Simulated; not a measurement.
## CdF2 monolayer (1T): heat capacity C_V against temperature, fitted and tested on a withheld row

System: CdF2 monolayer (1T), 1 Cd and 2 F in the cell. Cell as run: a = 3.440, b = 3.440, c = 27.600 Å, angles 90.0, 90.0, 120.0°, 3 atoms. From the study “CdF2 monolayer (1T): from the cell to its phonons”.

Method: DFT LDA, scalar-relativistic, plane waves, PAW; PAW set soft_1. Settings shared by all rows: cutoff 420 eV, 12×12×1 k-mesh, 6×6×1 q-mesh, fixed occupations, PAW set soft 1. Values taken over the cell's volume include its vacuum. The program's warnings: phonon interpolation lacks quadrupole term and symmetry narrowed by fft grid. Without the field, the optical modes at Γ span 257 to 325 cm⁻¹. In a sheet or slab the interpolated bending branch near Γ is rough, since the rotational sum rule isn't imposed. The starting cell was built on a prototype and not taken from a measurement. These are harmonic frequencies at zero temperature: anharmonic shifts, linewidths and thermal expansion are left out.

Harmonic thermodynamic functions per atom, from the density of states. Interpolated from a 6×6×1 q mesh.

The table, with one value held back:

| temperature (K) | heat capacity C_V (J/mol-atom/K) |
| --- | --- |
| 0 | 0.00 |
| 100 | 11.61 |
| 200 | 19.33 |
| 300 | 22.10 |
| 400 | 23.26 |
| 500 | 23.84 |
| 600 | ? |
| 700 | 24.36 |
| 800 | 24.49 |
| 900 | 24.58 |
| 1000 | 24.65 |

Q: Fit the rows given and predict the heat capacity C_V at temperature = 600 K.

**Law.** At high temperature the harmonic heat capacity approaches 3R as C_V = 3R (1 − Θ²/20T² + b/T⁴), a parabola in 1/T², with Θ the second-moment Debye temperature. Only rows above 0.85 × 3R are used. In symbols, C_V = c0 + c1 w + c2 w², w = 10⁴/T², with heat capacity C_V in J/mol-atom/K.

**Fit.** Least squares on 7 rows gives c0 = 24.9263, c1 = -28.2039 and c2 = 24.9032.

| temperature (K) | w | computed | fit | computed − fit |
| --- | --- | --- | --- | --- |
| 300 | 0.11111 | 22.10 | 22.100 | 0.000 |
| 400 | 0.0625 | 23.26 | 23.261 | -0.001 |
| 500 | 0.04 | 23.84 | 23.838 | 0.002 |
| 700 | 0.020408 | 24.36 | 24.361 | -0.001 |
| 800 | 0.015625 | 24.49 | 24.492 | -0.002 |
| 900 | 0.012346 | 24.58 | 24.582 | -0.002 |
| 1000 | 0.01 | 24.65 | 24.647 | 0.003 |

The intercept, 24.93, stands against 3R = 24.94 J/(mol K). From the linear term, Θ = √(−20 × 10⁴ c1 / c0) = 476 K.

**Prediction.** At temperature = 600 K, w = 0.027778, so the law predicts 24.162 J/mol-atom/K. The computed value is 24.16 J/mol-atom/K, within one unit of its last digit of the prediction. The row lies between fitted rows, so this is an interpolation. The miss is of the size of the rounding of the printed values.

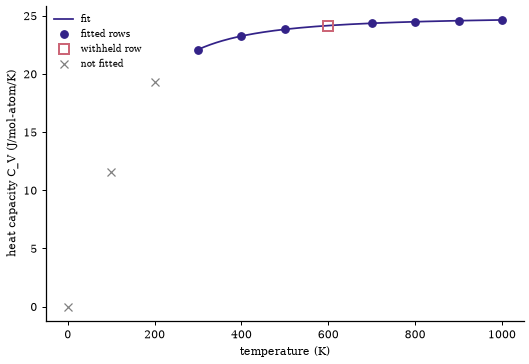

The rows, the fitted law and the withheld row.

Run time: 11 min on 4 threads of Arm Neoverse V1, shared host (DFPT phonons, LDA, CdF2, 3 atoms, k-mesh 12×12×1, cutoff 420 eV, q-mesh 6×6×1).

[Hosts, paths, dates, database ids (printed as entryN), source tags and the programs' standing remarks are cut or masked in the printed files.]
